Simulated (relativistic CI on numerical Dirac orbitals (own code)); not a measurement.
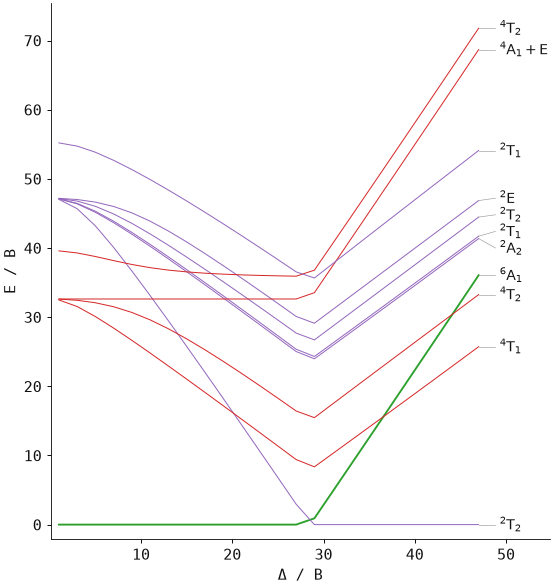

Energies of the terms of d⁵ in an octahedral field as Δ is swept, with B = 400 cm⁻¹, C = 1,810 cm⁻¹. Parametric ligand-field model of a d shell (Racah B and C, crystal field, no spin-orbit coupling), computed by exact diagonalisation. Parity subscripts are left off.

### Where does the ground state change, and which bands are spin-allowed?

The ground state changes: ⁶A₁ from Δ/B = 1.00, then ²T₂ from Δ/B = 29.0. This is a change of spin, from S = 2.5 to S = 0.5, between Δ/B = 27.0 and Δ/B = 29.0. At Δ/B = 39.0 the lowest spin-allowed transitions from ²T₂ go to ²A₂ at 13,400 cm⁻¹ (744 nm), ²T₁ at 13,600 cm⁻¹ (737 nm) and ²T₂ at 14,600 cm⁻¹ (684 nm).
